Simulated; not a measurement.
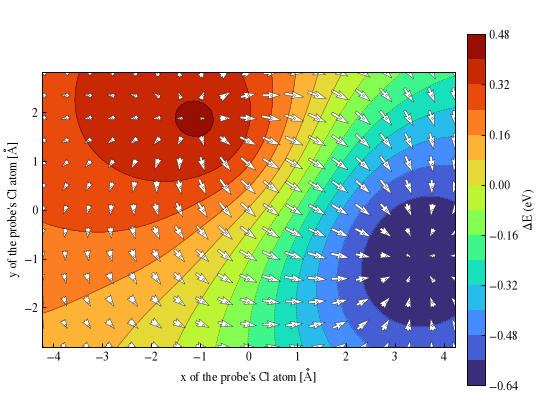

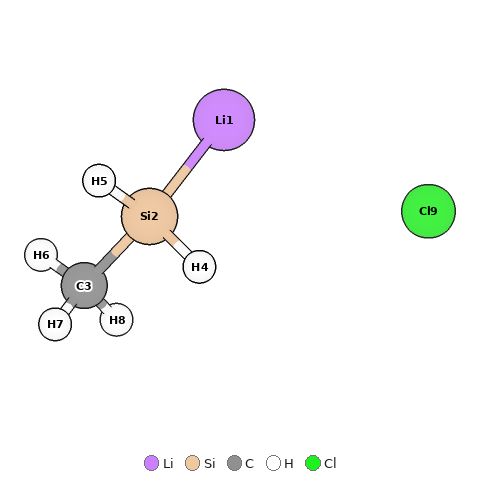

Energy landscape of CH₅LiSi (SMILES [Li][SiH2]C) with the probe Cl-. The probe is moved over a plane parallel to the molecule's main plane, 3.87 Å above it. First axis: x of the probe's Cl atom. Second axis: y of the probe's Cl atom. Nothing is relaxed (molecule and probe rigid). Grid: 19 × 13 points. Points are written as (first, second). Energies: eV, counted from molecule and probe far apart, each relaxed in its own basis (no counterpoise correction). Computed with RHF/def2-SVPD.

In the figure: filled contours, dots at the grid points, arrows along the force (downhill), their lengths compressed. Between grid points the surface is interpolated. The second picture is the structure at the lowest point.

**Summarise what can be read from the map.**

The lowest grid point is at (3.29 Å, −0.94 Å), −0.64 eV from molecule and probe far apart, each relaxed in its own basis (no counterpoise correction). No other kind of well shows on this grid. The highest grid point, (−0.94 Å, 1.88 Å) [nearest 1 H at 2.74 Å], lies 1.04 eV above the lowest. Fitted over the points near the minimum, the curvatures are about 0.092 and 0.11 eV/Å² along the soft and the stiff direction.

Grid values (eV):

| y of the probe's Cl atom ↓, x of the probe's Cl atom → | −4.23 | −3.29 | −2.35 | −1.41 | −0.47 | 0.47 | 1.41 | 2.35 | 3.29 | 4.23 |
| --- | --- | --- | --- | --- | --- | --- | --- | --- | --- | --- |
| 2.82 | 0.29 | 0.33 | 0.36 | 0.37 | 0.35 | 0.24 | 0.08 | −0.06 | −0.17 | −0.23 |
| 2.35 | 0.29 | 0.33 | 0.37 | 0.39 | 0.37 | 0.25 | 0.06 | −0.12 | −0.23 | −0.29 |
| 1.88 | 0.29 | 0.33 | 0.37 | 0.40 | 0.38 | 0.24 | 0.01 | −0.18 | −0.30 | −0.35 |
| 1.41 | 0.29 | 0.32 | 0.36 | 0.39 | 0.37 | 0.20 | −0.04 | −0.26 | −0.38 | −0.41 |
| 0.94 | 0.28 | 0.31 | 0.34 | 0.36 | 0.32 | 0.14 | −0.12 | −0.34 | −0.45 | −0.47 |
| 0.47 | 0.26 | 0.29 | 0.31 | 0.30 | 0.24 | 0.06 | −0.20 | −0.42 | −0.53 | −0.53 |
| 0.00 | 0.25 | 0.27 | 0.27 | 0.24 | 0.15 | −0.03 | −0.27 | −0.48 | −0.58 | −0.57 |
| −0.47 | 0.23 | 0.24 | 0.23 | 0.19 | 0.08 | −0.11 | −0.34 | −0.53 | −0.62 | −0.60 |
| −0.94 | 0.21 | 0.21 | 0.19 | 0.13 | 0.02 | −0.16 | −0.38 | −0.56 | −0.64 | −0.61 |
| −1.41 | 0.19 | 0.18 | 0.15 | 0.08 | −0.03 | −0.20 | −0.40 | −0.56 | −0.63 | −0.60 |
| −1.88 | 0.17 | 0.15 | 0.11 | 0.04 | −0.07 | −0.22 | −0.40 | −0.54 | −0.60 | −0.58 |
| −2.35 | 0.15 | 0.13 | 0.08 | 0.01 | −0.09 | −0.23 | −0.39 | −0.51 | −0.56 | −0.55 |
| −2.82 | 0.13 | 0.11 | 0.06 | −0.01 | −0.10 | −0.23 | −0.36 | −0.47 | −0.52 | −0.51 |

The table holds every second grid line.

The input of one point:

```yaml
crystal:
  periodic: [false, false, false]
  atoms:
    - { symbol: Li, position_ang: [2.053802, -0.291972, 0.0] }
    - { symbol: Si, position_ang: [-0.267181, 0.737964, 0.0] }
    - { symbol: C, position_ang: [-1.786622, -0.445992, 0.0] }
    - { symbol: H, position_ang: [-0.503648, 1.656289, 1.170889] }
    - { symbol: H, position_ang: [-0.503753, 1.656941, -1.170347] }
    - { symbol: H, position_ang: [-1.779475, -1.094821, -0.880193] }
    - { symbol: H, position_ang: [-2.730869, 0.103846, -0.000899] }
    - { symbol: H, position_ang: [-1.780283, -1.093239, 0.881377] }
    - { symbol: Cl, position_ang: [3.29, -0.94, 3.87] }
total_charge: -1
basis:
  gaussian: { orbitals: def2-SVPD }
hamiltonian:
  xc: hf
output:
  forces: true
```

Each point was launched as `dft run input.yaml --threads 1 --pin off --max-ram 2560MiB --backend cpu --events-out ev --progress --plain --runs-dir out`. The whole map (247 points run) took 10 min on 1 thread of Arm Neoverse V2 (shared host).
